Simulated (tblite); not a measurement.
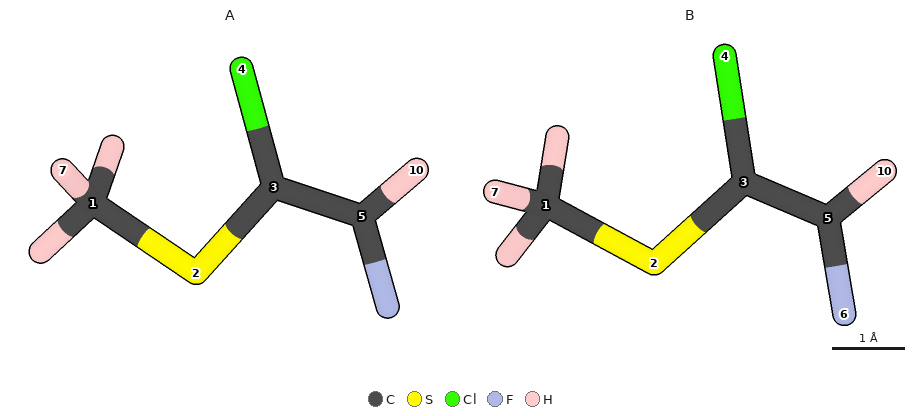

Two geometries of C$_{3}$H$_{4}$ClFS (charge +1, multiplicity 2), drawn at one scale. One is the start of a relaxation, the other its converged end. The picture is a stick view, seen at a tilt.

Level of theory: GFN2-xTB geometry optimisation, gas phase (tblite 0.8.0). 

> Which one is relaxed?

Structure A is the relaxed one. An H atom moves most after the best rigid fit: 0.48 Å. By element the largest moves are H 0.48 Å, Cl 0.38 Å, S 0.18 Å, C 0.17 Å, F 0.15 Å. Among the contacts that change: C–Cl 1.773 → 1.706 Å, C–F 1.357 → 1.305 Å, C–S 1.793 → 1.748 Å, C–H 1.122 → 1.088 Å. Among the angles between lasting bonds that change: C–S–C 113.6° → 102.5°, S–C–H 114.9° → 110.1°, H–C–H 105.4° → 109.9°. Groups turn about C–S by about 20°. After 50 geometry steps the energy has fallen by 32.0 kJ/mol.

Run time: the GFN2-xTB geometry optimisation behind this (10 atoms in its input) took 0.28 s (wall time) on one thread of Arm Neoverse V1, with a peak memory of 0.18 GiB. The host was shared with other jobs, which can slow a run.
